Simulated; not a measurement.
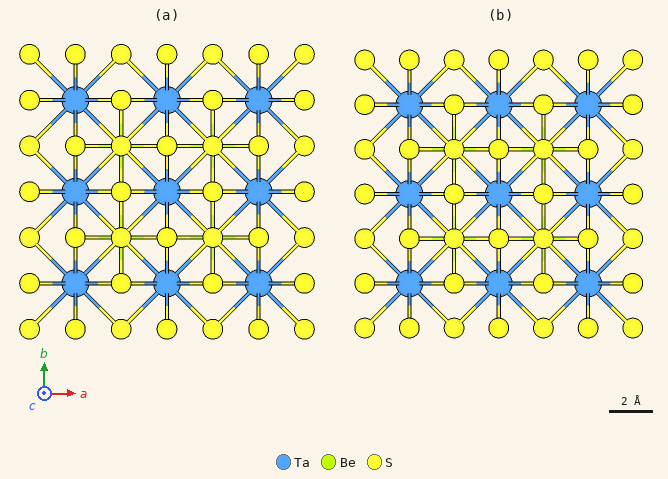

The structure of solid TaBeS₃ (built on the cubic perovskite type) (coarse preliminary run) before (left) and after (right) a relaxation, at one scale.

Style: ball-and-stick. Shown: the cell of the calculation, repeated 2 × 2 × 1 with one cell outlined, along the c axis.

Case: cubic perovskite type (Pm-3m, No. 221).

Method: DFT PBE, scalar-relativistic, plane waves, PAW.

Input file:
```yaml
crystal:
  lattice:
    - [4.3593053708, 0.0, 0.0]
    - [0.0, 4.3593053708, 0.0]
    - [0.0, 0.0, 4.3593053708]
  atoms:
    - { symbol: Ta, position: [0.0, 0.0, 0.0], spin: 1.29 }
    - { symbol: Be, position: [0.5, 0.5, 0.5] }
    - { symbol: S, position: [0.0, 0.5, 0.5] }
    - { symbol: S, position: [0.5, 0.0, 0.5] }
    - { symbol: S, position: [0.5, 0.5, 0.0] }
basis:
  ecutwfc: 420
kpoints:
  mp_grid: { grid: [4, 4, 4] }
hamiltonian:
  xc: pbe
scf:
  occupations: { method: gaussian, width: 0.1 }
  lower_state_search: "off"
output:
  forces: true
  stress: true
  eigenvalues: true
  populations: true
magnetization:
  spin_polarized: true
relax:
  adjacent_minimum: "off"
  f_tol: 0.04
  max_steps: 70
  cell: { stress_tol: 0.4 }
```

Launched with:
```bash
dft run input.yaml --threads 1 --pin off --max-ram 2560MiB --backend cpu --events-out ev --progress --plain --runs-dir out
```

Describe what moved and what it gained.

No atom moves by more than 0.005 Å relative to the cell. Cell: a = b = c 4.359 → 4.252 Å (−2.5 %). Volume −7.2 %. Some distances before and after: Ta1–S3 3.082 → 3.006 Å, Be2–S3 2.180 → 2.126 Å. The space group stays Pm-3m (No. 221). Over 1 accepted move (2 points after the start) the energy falls by 0.137 eV per cell of the calculation. All forces vanish by symmetry, so only the cell relaxes. Pressure: −6.76 GPa at the start and −0.18 GPa at the end. The SCF was repeated once at an unchanged geometry on a basis and grid sized afresh for the cell, which shifted the energy by 0.5 meV per cell of the calculation at most.

The PBE cell relaxation behind this (5 atoms in its input) took 3.2 s (wall time) on one thread of AMD EPYC 9R45 (Zen 5), with a peak memory of 0.41 GiB. The host was shared, so the time is rough. The program was a development build.
